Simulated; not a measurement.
Run report: InP, single-point calculation

The run: single-point calculation of InP (Fm-3m, 2 atoms in the cell). Method and program: DFT, PBEsol, plane waves, PAW, no spin polarisation.

The structure was built on a prototype by a generator. Some settings of this run were made unusual or wrong on purpose. The geometry comes from this level: r2SCAN. Figures and captions count atoms from 1; the log counts them from 0 in places.

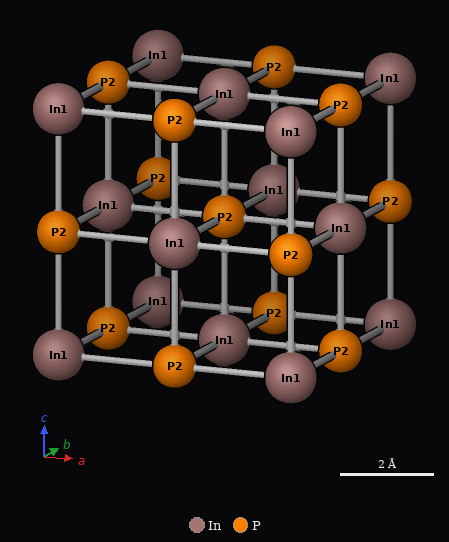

Figure 1. The structure as given in the input (ball-and-stick view of the cell 4 times as large as that of the calculation, set on its symmetry axes, seen slightly off an axis; atoms are numbered from 1 in the order of the input). Near neighbours in the crystal (not all of them lie inside the picture): In has 6 P at 2.75 Å; P has 6 In at 2.75 Å.

### Outcome

```csv
quantity,value
outcome,converged
space group (tolerance 0.01 Å),Fm-3m (225)
electrons treated,18
free energy,−6265.2208 eV
Fermi energy,9.761 eV
band gap,none (metallic)
hardware,"4 threads of Arm Neoverse V2, 256 GiB of memory available, shared host"
wall time,13 s (CPU time 49 s)
peak memory,0.65 GiB
```

### What went wrong

Some settings of this run were drawn to be unusual or wrong. It converged; results that depend on the unusual settings are not reference values. The program warns: the optical spectrum is taken on partly filled bands.

### The input
```yaml
crystal:
  lattice:
    - [0.0, 2.7453630729, 2.7453630729]
    - [2.7453630729, 0.0, 2.7453630729]
    - [2.7453630729, 2.7453630729, 0.0]
  atoms:
    - { symbol: In, position: [0.0, 0.0, 0.0] }
    - { symbol: P, position: [0.5, 0.5, 0.5] }
kpoints:
  mp_grid: { grid: [4, 4, 4] }
hamiltonian:
  xc: pbesol
scf:
  occupations: { method: fermi_dirac, width: 0.02 }
output:
  optics:
    e_range: [0, 15]
    de: 0.2
    sigma: 5
    scissors: 0
    scheme: fermi_dirac
    drude_damping: 0.05
    bands: auto
```

Launched with:
```bash
dft run input.yaml --threads 4 --pin off --max-ram 3686MiB --backend cpu --events-out ev --progress --plain --runs-dir out
```

### Output
```
Engine: dft, aarch64-unknown-linux-gnu
Pseudopotentials: kind: paw
Pseudopotential: In, paw, valence charge 13, recommended cutoff 420 eV (normal), In.paw
Pseudopotential: P, paw, valence charge 5, recommended cutoff 420 eV (normal), P.paw
Functional definition: PBEsol
  exchange = pbesol_x
  correlation = pbesol_c
Crystal: 2 atoms, lattice volume = 41.384 Å³
Basis set: ecut = 420 eV, 869 PW (Γ)
Bands: 13, of which v1, the nominal top of the filled ones, is band 9 counted from 1 (8 counted from 0)
Symmetry: 48 space group operations
Space group: Fm-3m (ITA 225), of the structure as read, at distance tolerance 3.5e-5 Å
k-points: 8 of 64
Non-local potential: In, projectors of the file, l = 0: 2, l = 1: 2, l = 2: 2, l = 3: 2
Non-local potential: P, projectors of the file, l = 0: 2, l = 1: 2, l = 2: 2
PAW form: soft (Blöchl's): semilocal exchange-correlation on the pseudo side does not see the compensation charge
PAW frozen core: In, regenerated for the run's functional, and the local potential with it (the file was generated under x = pbe(κ = 0.804, μ = 0.2195149727645171), c = pbe(β = 0.06672455060314922))
PAW frozen core: P, regenerated for the run's functional, and the local potential with it (the file was generated under x = pbe(κ = 0.804, μ = 0.2195149727645171), c = pbe(β = 0.06672455060314922))
PAW one-centre angular grid: In, 590 points (default); XC on 64 Gauss nodes
PAW one-centre angular grid: P, 110 points (default); XC on 64 Gauss nodes
Initial density: superposition of atomic densities (neutral atoms: chi_scale 0, normalization atom), corrected by the library's trained network
Initial wavefunctions: pseudopotential atomic-orbital guess
Functional: x = pbesol(κ = 0.804, μ = 0.12345679012345678), c = pbesol(β = 0.046)
SCF iter   1: F=—  HF=-6265.224666 eV  |F-HF|=—  |Δ(HF+E_count)|=         —  Δρ=2.51e-3  dr2=5.13e-3  ethr=1.77e-3  ⟨swp⟩=6.1  Hψ=683  notcnv=0
preconditioner: auto → none  [insulator: Δε(μ)=0.278 eV  Ē_g=14.717 eV  σ=0.020 eV  W_gap=0.62  n_scr=14 (ndim 8)  ℏωp=24.5 eV  f_vac=0.000  D(μ)=2.93/eV (n_scr^D=26)  ε∞_Penn≈3.8]
SCF iter   2: F=—  HF=-6265.220943 eV  |F-HF|=—  |Δ(HF+E_count)|=   3.72e-3  Δρ=9.15e-4  dr2=3.50e-4  ethr=2.85e-5  ⟨swp⟩=3.2  Hψ=287  notcnv=0
SCF iter   3: F=—  HF=-6265.220842 eV  |F-HF|=—  |Δ(HF+E_count)|=   1.01e-4  Δρ=3.56e-4  dr2=3.22e-5  ethr=1.94e-6  ⟨swp⟩=2.2  Hψ=145  notcnv=0
SCF iter   4: F=—  HF=-6265.220841 eV  |F-HF|=—  |Δ(HF+E_count)|=   4.30e-7  Δρ=1.24e-4  dr2=4.26e-6  ethr=1.79e-7  ⟨swp⟩=1.6  Hψ=112  notcnv=0
SCF iter   5: F=—  HF=-6265.220841 eV  |F-HF|=—  |Δ(HF+E_count)|=   8.81e-7  Δρ=2.18e-5  dr2=1.03e-7  ethr=2.37e-8  ⟨swp⟩=2.8  Hψ=190  notcnv=0
SCF iter   6: F=—  HF=-6265.220837 eV  |F-HF|=—  |Δ(HF+E_count)|=   4.03e-6  Δρ=2.84e-6  dr2=3.32e-9  ethr=5.75e-10  ⟨swp⟩=2.2  Hψ=131  notcnv=0
SCF iter   7: F=—  HF=-6265.220837 eV  |F-HF|=—  |Δ(HF+E_count)|=   1.74e-9  Δρ=3.69e-7  dr2=3.73e-11  ethr=1.84e-11  ⟨swp⟩=2.1  Hψ=173  notcnv=0
SCF iter   8: F=-6265.220837 eV  HF=-6265.220837 eV  |F-HF|=1.82e-12  |Δ(HF+E_count)|=  1.46e-11  Δρ=2.60e-8  dr2=1.77e-13  ethr=1.00e-12  ⟨swp⟩=4.6  Hψ=385  notcnv=0
SCF 1 converged in 8 iterations: F = -6265.220837 eV  dr2 = 1.77e-13
  greatest PAW one-centre occupation: 0.983 electrons in one spin orbital (limit 2), on the In atom at site 0 (counted from 0), in its partial waves of l = 2
NSCF: frozen V_eff on 8 k-points
Optics k sum: 0 of 8 k-points
Optics k sum: 1 of 8 k-points
Optics k sum: 2 of 8 k-points
Optics k sum: 3 of 8 k-points
Optics k sum: 4 of 8 k-points
Optics k sum: 5 of 8 k-points
Optics k sum: 6 of 8 k-points
Optics k sum: 7 of 8 k-points
Optics k sum: 8 of 8 k-points
Optics k sum: 0 of 8 k-points
Optics k sum: 1 of 8 k-points
Optics k sum: 2 of 8 k-points
Optics k sum: 3 of 8 k-points
Optics k sum: 4 of 8 k-points
Optics k sum: 5 of 8 k-points
Optics k sum: 6 of 8 k-points
Optics k sum: 7 of 8 k-points
Optics k sum: 8 of 8 k-points
Optics k sum: 0 of 8 k-points
Optics k sum: 1 of 8 k-points
Optics k sum: 2 of 8 k-points
Optics k sum: 3 of 8 k-points
Optics k sum: 4 of 8 k-points
Optics k sum: 5 of 8 k-points
Optics k sum: 6 of 8 k-points
Optics k sum: 7 of 8 k-points
Optics k sum: 8 of 8 k-points
Optics k sum: 0 of 8 k-points
Optics k sum: 1 of 8 k-points
Optics k sum: 2 of 8 k-points
Optics k sum: 3 of 8 k-points
Optics k sum: 4 of 8 k-points
Optics k sum: 5 of 8 k-points
Optics k sum: 6 of 8 k-points
Optics k sum: 7 of 8 k-points
Optics k sum: 8 of 8 k-points
Optics k sum: 0 of 8 k-points
Optics k sum: 1 of 8 k-points
Optics k sum: 2 of 8 k-points
Optics k sum: 3 of 8 k-points
Optics k sum: 4 of 8 k-points
Optics k sum: 5 of 8 k-points
Optics k sum: 6 of 8 k-points
Optics k sum: 7 of 8 k-points
Optics k sum: 8 of 8 k-points
Optics k sum: 0 of 8 k-points
Optics k sum: 1 of 8 k-points
Optics k sum: 2 of 8 k-points
Optics k sum: 3 of 8 k-points
Optics k sum: 4 of 8 k-points
Optics k sum: 5 of 8 k-points
Optics k sum: 6 of 8 k-points
Optics k sum: 7 of 8 k-points
Optics k sum: 8 of 8 k-points
output.optics: what the bands over the 93 summed would add to eps1, eps2 and the energy-loss function is held between a lower and an upper bound (1 Lanczos step). eps1, eps2 and their loss function (loss_summed_bands) are given on every row as the summed bands alone make them. Along an axis, on a row where the two bounds hold the loss function to about 1 % of the greater of itself and 0.5 % of |1/eps|, its cell (loss_completed) is given, with the completed eps1 and eps2 that it is formed of (a cell that is left empty reads nan in the table and null in the record). The two bounds hold it so along every axis on all 75 rows up to 15.000 eV. The run works to bound the rows up to 31.837 eV and no higher ones: a peak of the loss function over that energy may be left empty with no warning. To have the run work for it, set output.optics.bands.spectra_wanted_up_to to a higher energy. perfect_screening_sum, loss_f_sum_n_eff and, beside carriers, perfect_screening_limit are those of loss_summed_bands: over the bounded function the two sums would run over rows that are not all bounded, and lack what the bands left out lay past the top of the energy grid. Bounded is said of the bands left out alone, which are those that the basis at basis.ecutwfc holds: it says nothing of that cutoff, of the k-point mesh, of what the sum inside its cells errs by (eps2_relative_error), of the factors of all_electron_strengths, nor of how far the SCF is converged. The bands left out are taken at the k-points, and what their mean over the points' cells stands off that by is in neither bound: the run's estimate of it, which the test of a row counts in, is 0.00 % of |eps| at the most among the values given; where the mean stood off by over 0.5 % the points' spread read 0.1 to 3 times that
SCF converged after 8 iterations
Free energy (F): -6265.220837 eV
Harris-Foulkes:  -6265.220837 eV  (|F-HF|=1.82e-12)
Internal energy: -6265.217527 eV  (E = F + TS)
E sigma→0 (E₀):  -6265.219182 eV
Entropy (-TS):   -0.003309 eV (-1.655 meV/atom)
Fermi energy:    9.760737 eV
--- Per-component energies (eV) ---
  E_band       = -9.861120
  E_kinetic    = 313.530872
  E_local      = -1179.375766  (includes V_loc(G=0)·N_el)
  E_nonlocal   = 403.402575
  E_hartree    = 462.614085
  E_xc         = -273.965283
  E_vxc        = -160.042368  (∫ρ·V_xc dr)
  E_paw        = -4639.618473  (= ΣΔE_a)
  E_vpaw       = -312.604627  (= ΣTr[D̂ρ^β])
  E_aug_tail   = 0.000029  (compensation charges beyond the density's cutoff)
  E_ewald      = -1352.087565
  E_core_change = 0.281999  (= ΣΔE_core)
  E_smearing   = -0.003309  (= −TS)
  E_closure    = 0.000000  (closes the sum)
  Σ components = -6265.220837   (vs F -6265.220837, Δ=0.00e0)
--- Band table (eV; the first three rows and the last of 8) ---
  k-point 0: bands = ["-4.8808", "-4.8808", "-4.8644", "-4.8644", "-4.8644", "-2.6846", "9.2832", "9.2832", "9.2832", "10.1928", "16.5208", "16.5208", "16.5208"]
  k-point 1: bands = ["-4.9133", "-4.9133", "-4.8689", "-4.8203", "-4.8203", "-1.8888", "5.4259", "9.4346", "9.4346", "12.2994", "14.4646", "14.4646", "14.9878"]
  k-point 2: bands = ["-4.9480", "-4.9480", "-4.8779", "-4.7734", "-4.7734", "-0.4402", "2.6331", "9.7505", "9.7505", "11.9075", "12.7755", "12.7755", "14.8236"]
  k-point 7: bands = ["-5.1168", "-4.8847", "-4.8384", "-4.8384", "-4.7406", "0.8048", "4.5976", "5.4655", "5.4655", "12.0118", "14.0392", "16.1887", "16.1887"]
```

### File optics_head.txt
```
# E[eV]	eps2_interband_xx	eps2_interband_yy	eps2_interband_zz	eps2_interband_xy	eps2_interband_xz	eps2_interband_yz	eps1_interband_xx	eps1_interband_yy	eps1_interband_zz	eps1_interband_xy	eps1_interband_xz	eps1_interband_yz	eps2_xx	eps2_yy	eps2_zz	eps2_xy	eps2_xz	eps2_yz	eps1_xx	eps1_yy	eps1_zz	eps1
# format = dft-optics/6
# intraband_term = drude
# n_periodic_directions = 3
# eps1_interband_at_0(xx yy zz xy xz yz) = 4.100162 4.100162 4.100162 -0.000000 0.000000 -0.000000
# eps1_interband_at_0_completed(xx yy zz) = 4.109243 4.109243 4.109243
# k_sum = mesh_cells
# eps2_relative_error = 0.0000
# drude_weight_relative_error = 0.0500
# eps1_interband_at_0_relative_error = 0.0500
# f_sum_interband_n_eff(xx yy zz) = 19.243702 19.243702 19.243702
# f_sum_interband_n_eff_momentum_only(xx yy zz) = 10.274570 10.274570 10.274570
# fermi_ev = 9.565981
# fermi_mp_grid = 4 4 4
# fermi_mp_shift = 0 0 0
# occupation_method = fermi_dirac
# smearing_width_ev = 2e-2
# drude_damping_ev = 5e-2
# drude_plasma_energy_squared_ev2(xx yy zz xy xz yz) = 48.443331 48.443331 48.443331 -0.000000 -0.000000 -0.000000
# drude_plasma_energy_ev(xx yy zz) = 6.960124 6.960124 6.960124
# f_sum_intraband_n_eff(xx yy zz) = 1.453948 1.453948 1.453948
# unresolved_interband_energy_squared_ev2(xx yy zz xy xz yz) = 0.000000 0.000000 0.000000 0.000000 0.000000 0.000000
# f_sum_unresolved_interband_n_eff(xx yy zz) = 0.000000 0.000000 0.000000
# f_sum_n_eff(xx yy zz) = 20.697649 20.697649 20.697649 of n_electrons = 18.000000
# loss_f_sum_n_eff(xx yy zz) = 20.696509 20.696509 20.696509
# perfect_screening_sum(xx yy zz) = 1.000000 1.000000 1.000000
# perfect_screening_sum_on_rows(xx yy zz) = 1.000000 1.000000 1.000000
# perfect_screening_limit(xx yy zz) = 1.000000 1.000000 1.000000
# the maxima of the summed bands' own loss function (the loss_summed_bands columns) are measured between the rows too: peak_sampling_summed_bands says what part of their heights the rows count for, and missed_extrema_summed_bands lists those of which they count for under four fifths, the half width
# peak_sampling_summed_bands_xx(least_part_sampled least_sampled_at_ev n_extrema n_missed) = 9.951858e-1 3.6584129454904306 1 0
# peak_sampling_summed_bands_yy(least_part_sampled least_sampled_at_ev n_extrema n_missed) = 9.951858e-1 3.6584129454904306 1 0
# peak_sampling_summed_bands_zz(least_part_sampled least_sampled_at_ev n_extrema n_missed) = 9.951858e-1 3.65841294549043 1 0
# peak_sampling_completed and missed_extrema_completed say the same of the loss function that is bounded in the bands left out (the loss_completed columns), of its maxima between two points that are bounded alone
# peak_sampling_completed_xx(least_part_sampled least_sampled_at_ev n_extrema n_missed) = 9.959544e-1 3.653380676271873 1 0
# peak_sampling_completed_yy(least_part_sampled least_sampled_at_ev n_extrema n_missed) = 9.959544e-1 3.6533806762718717 1 0
# peak_sampling_completed_zz(least_part_sampled least_sampled_at_ev n_extrema n_missed) = 9.959544e-1 3.6533806762718717 1 0
# n_bands = 93
# n_bands_set_by = photon_energy
# the loss_summed_bands columns' heights are not shown to be converged in n_bands (drawn for output.optics.bands)
# valid_up_to_ev = 26.415408
# evaluated_top_ev = 198.400000
# all_electron_strengths = true
# band_completion = completed
# the eps1, eps2 and loss_summed_bands columns, and eps_inf_summed_bands or eps1_interband_at_0, are the summed bands' own on every row. eps_inf is eps_inf_completed where that is given along all three axes. loss_summed_bands is the loss function of that eps1 and eps2 (beside carriers the total's).
# response = whole
# tolerance = 0.01
# method = lanczos_chains
# lanczos_steps = 1
# chains_run = together
# ended_by = wanted_rows_settled
# boundable_up_to_ev = 41.415408
# wanted_up_to_ev = 31.837174
# the run works to bound the rows up to wanted_up_to_ev and no higher ones, so that a peak of the completed columns over that energy may read nan with no warning: a higher spectra_wanted_up_to under output.optics.bands (a deck at auto types it in the place of auto) has the run work for it too
# change_inside_cells = 0.0000 (estimated)
# the bands left out are taken at the k-points, and what their mean over the points' cells stands off that by is in neither bound: this much, as a part of |eps| at the most among the values given, which the test of a row counts in (under method = linear_solves it holds an estimate of how far a sum a
# bound_at_0(xx yy zz) = bounded bounded bounded
# rows_by_bound_xx(bounded bounds_too_wide limited_by_band_error limited_by_mesh_spread above_boundable_range not_finite) = 75 0 0 0 0 0
# rows_by_bound_yy(bounded bounds_too_wide limited_by_band_error limited_by_mesh_spread above_boundable_range not_finite) = 75 0 0 0 0 0
# rows_by_bound_zz(bounded bounds_too_wide limited_by_band_error limited_by_mesh_spread above_boundable_range not_finite) = 75 0 0 0 0 0
# bounded_ranges_ev_xx = 0.200000-15.000000
# bounded_ranges_ev_yy = 0.200000-15.000000
# bounded_ranges_ev_zz = 0.200000-15.000000
```
